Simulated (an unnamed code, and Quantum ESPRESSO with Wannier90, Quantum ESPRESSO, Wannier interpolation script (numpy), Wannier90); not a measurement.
# 2H MnS2 monolayer: Hall conductivities by two programs

The same cell of 2H MnS2 monolayer goes through two programs. Which numbers are robust?

Program: unnamed code, and Quantum ESPRESSO with Wannier90. Level of theory: PBE, plane waves, spinors with spin–orbit coupling; Wannier interpolation. Results are calculated unless marked as measured.

## 1. Starting point

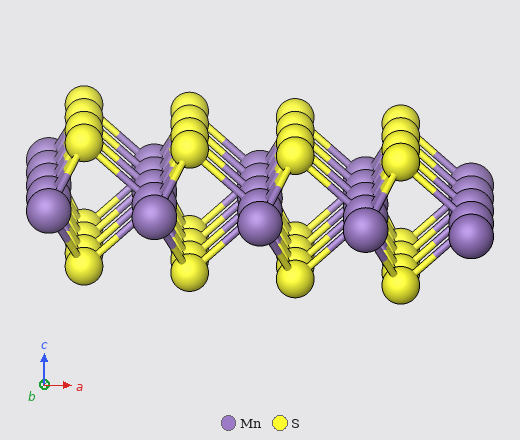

The cell as given, nearly edge on (manganese light purple, sulfur yellow). 4×4×1 cells are drawn. Bonds to atoms that aren't drawn are left out. Some periodic images of atoms are drawn too.

The cell holds 3 atoms: 1 Mn and 2 S. Its edges and angles: a = 3.109 Å, b = 3.109 Å, c = 16.160 Å, α = 90.0°, β = 90.0°, γ = 120.0°. own sheet built from covalent radii, 13 A of vacuum; start for a relaxation. Vacuum lies along c.

 

## 2. Coarse relaxation

The built sheet is only a guess, so atoms and in-plane cell are relaxed first, cheaply: no spin–orbit coupling and a coarse mesh. The height of the cell is held.

input.yaml

```yaml
crystal:
  lattice:
    - [3.10856, 0.0, 0.0]
    - [-1.55428, 2.692092, 0.0]
    - [0.0, 0.0, 16.16]
  atoms:
    - { symbol: Mn, position: [0.0, 0.0, 0.5], spin: 4.0 }
    - { symbol: S, position: [0.33333333, 0.66666667, 0.59777989] }
    - { symbol: S, position: [0.33333333, 0.66666667, 0.40222011] }
magnetization:
  spin_polarized: true
kpoints:
  mp_grid: { grid: [6, 6, 1] }
scf:
  occupations: { method: fermi_dirac, width: 0.05 }
  max_iter: 100
  lower_state_search: "off"
hamiltonian:
  xc: pbe
  pseudopotentials: { kind: paw, paw: { folder: soft_1 } }
relax:
  adjacent_minimum: "off"
  f_tol: 0.05
  max_steps: 40
  cell: { fix: [c, alpha, beta] }
```

Command:

```sh
$ dft run input.yaml --threads 4 --pin off --max-ram 10240MiB --backend cpu --events-out ev --progress --plain --runs-dir out
```

Numbers of over 12 decimals in the logs are rounded to 6 here.

Log:

```text
Engine: dft, aarch64-unknown-linux-gnu
Pseudopotentials: kind: paw
Pseudopotential: Mn, paw, valence charge 15, recommended cutoff 420 eV (normal), soft_1/Mn.paw
Pseudopotential: S, paw, valence charge 6, recommended cutoff 420 eV (normal), soft_1/S.paw
Functional definition: PBE
  parameter kappa = 0.804
  parameter beta = 0.066725
[...]
cell:  # Å, volume = 132.8463 Å³
    - [3.080979, 0, 0]
    - [-1.540489, 2.668206, 0]
    - [0, 0, 16.16]
  atoms:
    - { symbol: Mn, position: [3.7007434429898756e-17, 3.2895496857430816e-17, 0.500000] }
    - { symbol: S, position: [0.333333, 0.666667, 0.588103] }
    - { symbol: S, position: [0.333333, 0.666667, 0.411897] }
[key lines of the parts left out:]
SCF converged after 9 iterations
Magnetization: 1.0001 μB (14.0001 up, 12.9999 down)
Free energy (F): -5704.327610 eV
Fermi energy:    0.313613 eV
P = ⅓ Tr σ = -0.0157 GPa (-0.157 kbar)
```

Run time: 6.3 s. Hardware: 4 threads of Arm Neoverse V1, shared host; peak memory 0.33 GiB; 23 s of CPU time.

Relaxation path:

```
step  energy less that of the first step (eV)  largest force component (eV/Å)  pressure (GPa)  volume (Å³)
   1                                   0.0000                          1.9720           -4.54       135.24
   2                                  -0.3373                          0.3445           -1.54       137.97
   3                                  -0.3669                          0.1156            0.23       132.92
   4                                  -0.3678                          0.0167           -0.03       132.85
  5*                                  -0.3670                          0.0161           -0.02       132.85
```

Relaxation steps marked * repeat the geometry before them on a plane-wave basis chosen anew for their cell, so energy and pressure can jump there.

The run keeps the 12 symmetry operations that it works with, so distortions that break them were not tested.

```
cell as run  before  after  change
      a (Å)   3.109  3.081  -0.9 %
      b (Å)   3.109  3.081  -0.9 %
```

The atoms that moved most (Å, along periodic axes as changes of fractional coordinates times the final cell, across vacuum about the mean position):

```
atom     dx     dy      dz  length
  S3  0.000  0.000   0.156   0.156
  S2  0.000  0.000  -0.156   0.156
```

The relaxed structure:

```
Mn S
1.0
     3.08098    0.00000    0.00000
    -1.54049    2.66821    0.00000
     0.00000    0.00000   16.16000
Mn S
1 2
Direct
  0.00000 0.00000 0.50000
  0.33333 0.66667 0.58810
  0.33333 0.66667 0.41190
```

## 3. Relaxation

A finer mesh and a tighter force limit finish the relaxation; a new start also renews the basis for the changed cell.

input.yaml, the sections that differ from step 2:

```yaml
crystal:
  lattice:
    - [3.0809786497, 0.0, 0.0]
    - [-1.5404893249, 2.6682057792, 0.0]
    - [0.0, 0.0, 16.16]
  atoms:
    - { symbol: Mn, position: [0.0, 0.0, 0.5], spin: 4.0 }
    - { symbol: S, position: [0.3333333333, 0.6666666667, 0.5881029667] }
    - { symbol: S, position: [0.3333333333, 0.6666666667, 0.4118970333] }
kpoints:
  mp_grid: { grid: [9, 9, 1] }
relax:
  adjacent_minimum: "off"
  f_tol: 0.01
  max_steps: 60
  cell: { fix: [c, alpha, beta] }
# magnetization, scf, hamiltonian: as in step 2
```

Log:

```text
[...]
Crystal: 3 atoms, lattice volume = 132.846 Å³
Basis set: ecut = 420 eV, 2563 PW (Γ), exchange–correlation on 48×48×240 points (8 copies of the dense FFT grid, shifted against one another)
Bands: 20, of which v1, the nominal top of the filled ones, is band 14 counted from 1 (13 counted from 0)
Symmetry: 12 space group operations
[...]
--- Relaxed structure (2 steps of the walk, 2 accepted, 1 SCFs on fresh bases) ---
[...]
cell:  # Å, volume = 133.0347 Å³
    - [3.083163, 2.8888029783659073e-11, 0.0]
    - [-1.541581, 2.670097, 0.0]
    - [0.0, 0.0, 16.16]
  atoms:
    - { symbol: Mn, position: [0.0, -2.878355989888597e-17, 0.500000] }
    - { symbol: S, position: [0.333333, 0.666667, 0.587909] }
    - { symbol: S, position: [0.333333, 0.666667, 0.412091] }
[key lines of the parts left out:]
SCF converged after 9 iterations
Magnetization: 1.0003 μB (14.0001 up, 12.9999 down)
Free energy (F): -5704.345149 eV
Fermi energy:    0.278304 eV
P = ⅓ Tr σ = -0.0252 GPa (-0.252 kbar)
```

Wall time 5.9 s (4 threads); peak memory 0.36 GiB.

Little changed from the start: no atom moved by 0.005 Å and no cell edge by 0.1 %.

The relaxations use PAW potentials, the runs below norm-conserving ones.

## 4. Self-consistent run, the unnamed code

Anomalous and spin Hall currents need spin–orbit coupling here, so the states are spinors from the start. The run fixes the density and the energy scale for the windows of the Wannier step. With the coupling on, the direction of the moments lowers the symmetry and decides which components may be finite. A path through the zone is solved too, as a test for the model.

Starting order: parallel moments, majority spin along (0.00, 0.00, 1.00).

input.yaml

```yaml
crystal:
  lattice:
    - [3.0831626029, 0.0, 0.0]
    - [-1.5415813015, 2.6700971381, 0.0]
    - [0.0, 0.0, 16.16]
  atoms:
    - { symbol: Mn, position: [0.0, 0.0, 0.5], spin: 4.0, spin_axis: [0.0, 0.0, 1.0] }
    - { symbol: S, position: [0.3333333333, 0.6666666667, 0.5879092054] }
    - { symbol: S, position: [0.3333333333, 0.6666666667, 0.4120907946] }
kpoints:
  mp_grid: { grid: [8, 8, 1] }
  band_path:
    path:
      - [0.0, 0.0, 0.0]
      - [0.5, 0.0, 0.0]
      - [0.3333333333, 0.3333333333, 0.0]
      - [0.0, 0.0, 0.0]
    npoints: 15
scf:
  occupations: { method: fermi_dirac, width: 0.05 }
  n_extra_bands: 11
  max_iter: 120
  lower_state_search: "off"
hamiltonian:
  xc: pbe
  pseudopotentials: { kind: nc_fr }
magnetization:
  noncollinear: true
  spin_orbit: true
basis:
  ecutwfc: 1040.0
output:
  write_bands: true
  eigenvalues: true
checkpoint:
  write: ck
```

Log:

```text
Warning: basis.ecutwfc = 1040 eV is below the records' recommended 1306.14654 eV, and the density's cutoff is lower with it unless basis.ecutrho_ratio is high enough to keep the records' density cutoff: compare with a run at a higher cutoff
[...]
Crystal: 3 atoms, lattice volume = 133.035 Å³
Basis set: ecut = 1040 eV, 10099 PW (Γ)
[...]
k-point 0: bands = [... 23 lower, -1.5447, -1.1009, 0.0933, 2.0119, 2.0878, 2.1239, 2.1525, 2.1841, ... 7 higher]
  k-point 1: bands = [... 23 lower, -1.3551, -1.1914, -0.0193, 1.3568, 1.4406, 1.7477, 1.7692, 1.9749, ... 7 higher]
  k-point 2: bands = [... 23 lower, -1.5147, -1.4712, -0.4754, 0.4373, 0.9565, 1.2215, 1.4598, 1.5954, ... 7 higher]
  k-point 14: bands = [... 23 lower, -1.8268, -1.3534, -0.6152, -0.1680, 0.6567, 0.8756, 1.2396, 1.6918, ... 7 higher]
[key lines of the parts left out:]
SCF converged after 26 iterations
Magnetization: |M| = 1.0012 μB,  M = (+0.0000, -0.0000, +1.0012) μB
Free energy (F): -3565.302881 eV
Fermi energy:    0.273697 eV
```

The job ended after 84 s (4 threads; peak memory 1.7 GiB; 5.6 min of CPU time).

Read from the output:

```
Fermi energy  : 0.2737 eV
magnetization : 1.001 μB
```

The largest moment ends at 1.1 μB, far under the largest typed one.

The cutoff lies under the one recommended for these potentials, to save time; total energies need not be converged at it.

## 5. Topological invariants

The run restarts from the converged density, follows the filled states over planes of the zone, and reads parities where the symmetry of the state allows it.

input.yaml, the sections that differ from step 4:

```yaml
kpoints:
  mp_grid: { grid: [8, 8, 1] }
checkpoint:
  read: ck
output:
  topological_invariants: true
# crystal, scf, hamiltonian, magnetization, basis: as in step 4
```

Log:

```text
[...]
Crystal: 3 atoms, lattice volume = 133.035 Å³
Basis set: ecut = 1040 eV, 10099 PW (Γ)
Bands: 38, of which v1, the nominal top of the filled ones, is band 27 counted from 1 (26 counted from 0)
Symmetry: 6 space group operations + 6 with time reversal
[...]
k-points: 15 of 64 (time reversal used)
[...]
smallest direct gap kept (no minimum is searched for): 0.0020 eV, known to 7.1e-3 eV, at k = (0.1641, 0.1641, 0.0000) in reciprocal vectors
  plane       C
  k3 = 0      –   in a cell that reaches it, or an image of one, bands 27 and 28 are not found separated: smallest gap kept 0.0020 eV, known to 7.1e-3 eV, at k = (0.1641, 0.1641, 0.0000) in reciprocal vectors
[key lines of the parts left out:]
Converged-ψ floor refinement (derivative, response, wavefunction or occupation consumer): ⟨swp⟩=10.9  Hψ=2902  notcnv=0
SCF converged after 3 iterations
Magnetization: |M| = 1.0012 μB,  M = (-0.0000, -0.0000, +1.0012) μB
Free energy (F): -3565.302881 eV
Fermi energy:    0.273661 eV
```

Elapsed: 93 s, on 4 threads; peak memory 1.6 GiB.

Planes of the zone:

```
normal   place                         result
    b3  centre  bands touch or are unresolved
```

The lowest 27 bands and the next ones touch, or come too close for this mesh to tell, so no index of the whole zone is read.

## 6. The Wannier set

The dense sums are done on a tight-binding model made from this coarse mesh. The frozen window covers the Fermi energy, where the model has to be best; the outer window reaches high to give the trial orbitals states to project on.

Trial orbitals: Mn 4s, Mn 3d, S 3s and S 3p (28 spinor functions). The windows are counted from the Fermi energy of the run before: outer to 11.5 eV above it, frozen to 3.0 eV.

input.yaml, the sections that differ from step 5:

```yaml
checkpoint:
  read: ck
  post_process_only: true
output:
  wannier:
    kmesh: [5, 5, 1]
    projections:
      - { species: Mn, l: s, shell: 4 }
      - { species: Mn, l: d, shell: 3 }
      - { species: S, l: s, shell: 3 }
      - { species: S, l: p, shell: 3 }
    seedname: w
    disentanglement:
      window: [-15.31, 11.77]
      frozen_window: [-15.31, 3.27]
      conv_tol: 1.0e-07
      mix: 1.0
    minimise: true
    stability_check: false
    conv_tol: 1.0e-05
    max_iter: 1500
    write_tb: true
    ahc: { kmesh: [20, 20, 1], sigma_tolerance_s_per_cm: 25.0 }
# crystal, kpoints, scf, hamiltonian, magnetization, basis: as in step 5
```

Log:

```text
[...]
Crystal: 3 atoms, lattice volume = 133.035 Å³
Basis set: ecut = 1040 eV, 10099 PW (Γ)
Bands: 38, of which v1, the nominal top of the filled ones, is band 27 counted from 1 (26 counted from 0)
Symmetry: 6 space group operations + 6 with time reversal
[...]
k-points: 15 of 64 (time reversal used)
Projection manifold: j_resolved (fully-relativistic pseudo-atomic orbitals)
[...]
WARN: <dir> 34 periodic images of 34 elements of H(R) lie 4.88e-4 to 1.95e-3 Å beyond their element's nearest image, near the 9.77e-4 Å window within which an element is shared among its images; whether they share it moves the interpolated H(k) by 3.4e-2 eV (Frobenius norm, root mean square over the Brillouin zone); at the model's own mesh points H(k) does not change
[key lines of the parts left out:]
Magnetization: |M| = 1.0012 μB,  M = (-0.0000, +0.0000, +1.0012) μB
Free energy (F): -3565.302881 eV
Fermi energy:    0.273697 eV
```

It took 63 s on 4 threads; peak memory 1.3 GiB; 4.1 min of CPU time.

Numbers from this step:

```
gauge-invariant spread      : 25.56 Å²
total spread                : 30.42 Å²
line searches of the spread : 433
subspace iterations         : 74
```

The run warns that some states missed the solver's threshold; the test on the path below shows whether that reached the model.

(Continued in part 2 of 3.)

[Logs and program files are shortened in this print: banners, set-up blocks, solver, clock and traceback lines can be left out without a mark of their own.]

[Logs are printed without paths, hosts, clocks, repeated set-up lines and the standing remarks that a program may print on its own settings, such as how far it seeks lower states.]

[Hosts, paths, dates, database ids (printed as entryN), source tags and the programs' standing remarks are cut or masked in the printed files.]

[Where a cell is said to come from a database of computed structures, the database is the Materials Project.]

[Lattice constants of own cells that a recipe calls measured were typed without a cited source.]

[This study's Quantum ESPRESSO runs used version 7.5.]
